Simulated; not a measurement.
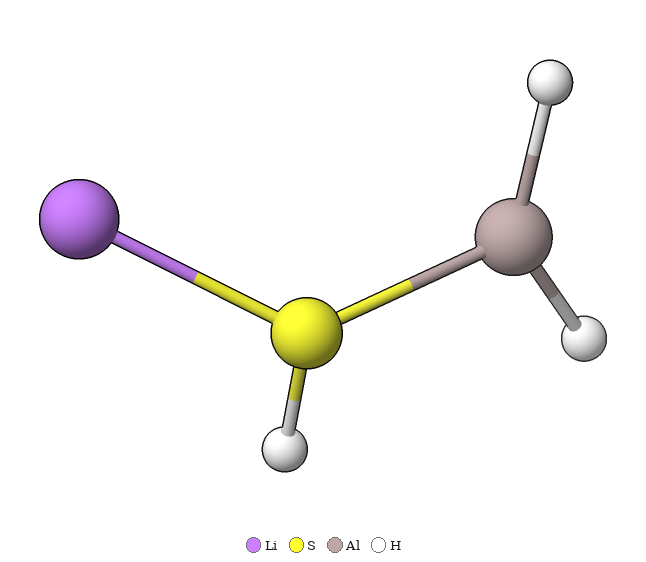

The species has charge +1 and is a spin singlet. The computed structure is the end point of a PBE0-D4/def2-TZVP optimisation. No frequency run is at hand to confirm it as a minimum. Level of theory: RKS PBE0-D4/def2-TZVPP.

Computed properties:

The species is AlH3LiS(+) (`[Li][SH+][AlH2]`).
- HOMO energy (Kohn–Sham orbital): −12.80 eV
- LUMO energy (Kohn–Sham orbital): −5.44 eV
- HOMO–LUMO gap: 7.36 eV

Cost: the PBE0-D4/def2-TZVPP run behind this (6 atoms in its input) took 1.4 s of wall time on 2 threads of Arm Neoverse V2. The host was shared with other jobs. The program was a development build.
